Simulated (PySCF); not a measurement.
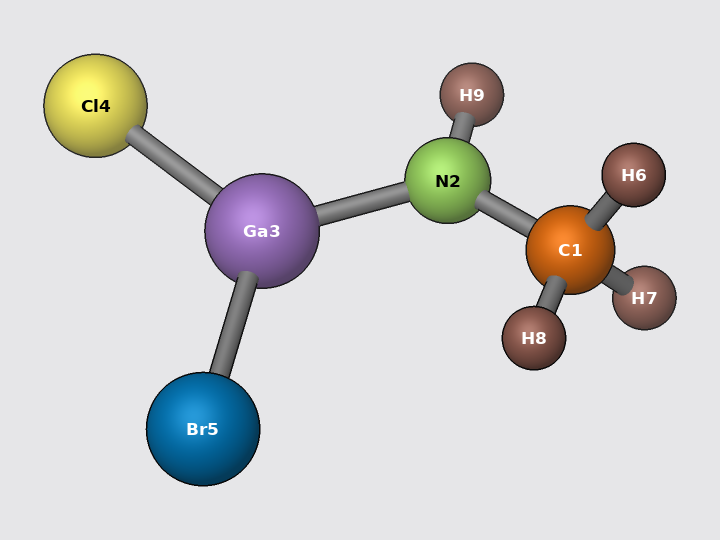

The geometry was computed by an optimisation with PBE0-D3(BJ)/def2-SVP. No frequency run is at hand to confirm it as a minimum. Method: TDDFT CAM-B3LYP/def2-SVPD, vertical, gas phase, core orbitals frozen in the response (PySCF 2.14.0), and the same with a continuum solvent (IEF-PCM, Bondi radii x 1.2, gas-phase geometry).

How do dipole (D), HOMO–LUMO gap (eV), lowest singlet (eV) change in tetrahydrofuran (ε = 7.4), methanol (ε = 32.6)?

```json
{"medium": "gas phase", "dipole (D)": "2.66", "HOMO–LUMO gap (eV)": "8.31", "lowest singlet (eV)": "5.11"}
{"medium": "tetrahydrofuran", "dipole (D)": "3.31", "HOMO–LUMO gap (eV)": "8.13", "lowest singlet (eV)": "4.97"}
{"medium": "methanol", "dipole (D)": "3.44", "HOMO–LUMO gap (eV)": "8.10", "lowest singlet (eV)": "4.95"}
```

Run times: 3 timed runs behind this (TDDFT CAM-B3LYP/def2-SVPD; inputs of 9 atoms) took 61 s to 1.7 min of wall time each, on one thread (processor not recorded).
